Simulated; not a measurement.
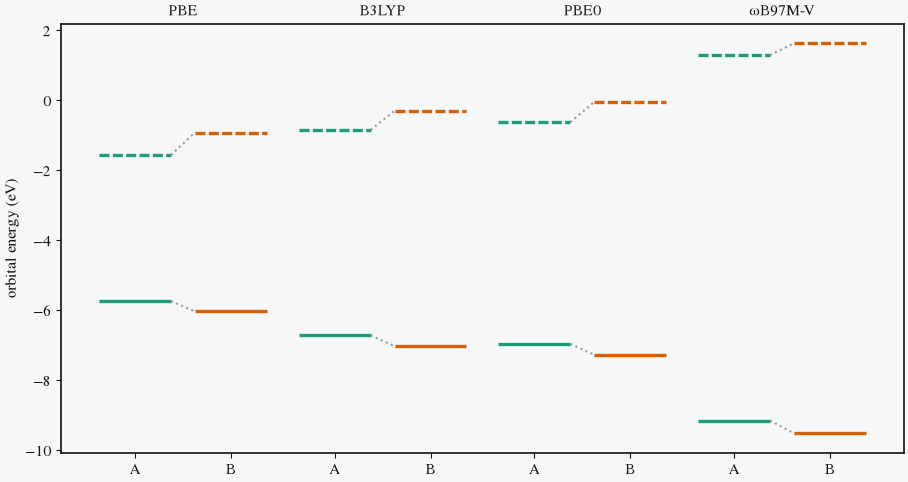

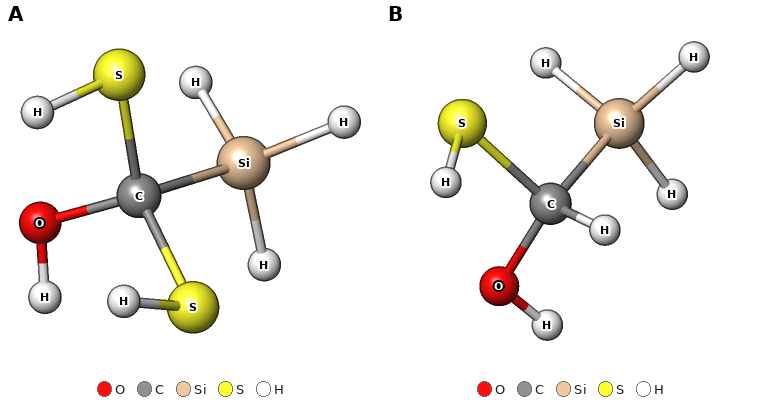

One change: A, CH₆OS₂Si (SMILES OC([SiH3])(S)S), becomes B, CH₆OSSi (SMILES O[C@@H]([SiH3])S). SH on C is replaced by H. HOMO (solid) and LUMO (dashed) computed in def2-TZVPP at PBE0-D4/def2-TZVP geometries, both minima by their frequencies, gas phase. Empty levels above zero depend strongly on the basis.

**What does the change do to HOMO and LUMO?**

PBE: the HOMO falls by 0.30 eV, the LUMO rises by 0.64 eV, and the separation goes from 4.18 to 5.11 eV. B3LYP: the HOMO falls by 0.31 eV, the LUMO rises by 0.55 eV, and the separation goes from 5.88 to 6.73 eV. PBE0: the HOMO falls by 0.31 eV, the LUMO rises by 0.58 eV, and the separation goes from 6.34 to 7.23 eV. ωB97M-V: the HOMO falls by 0.37 eV, the LUMO rises by 0.34 eV, and the separation goes from 10.44 to 11.15 eV.

**Do the functionals agree on the effect?**

They agree on the direction for both levels; the HOMO shift lies between −0.37 and −0.30 eV and the LUMO shift between 0.34 and 0.64 eV, while the separations themselves differ by up to 6.3 eV between functionals.
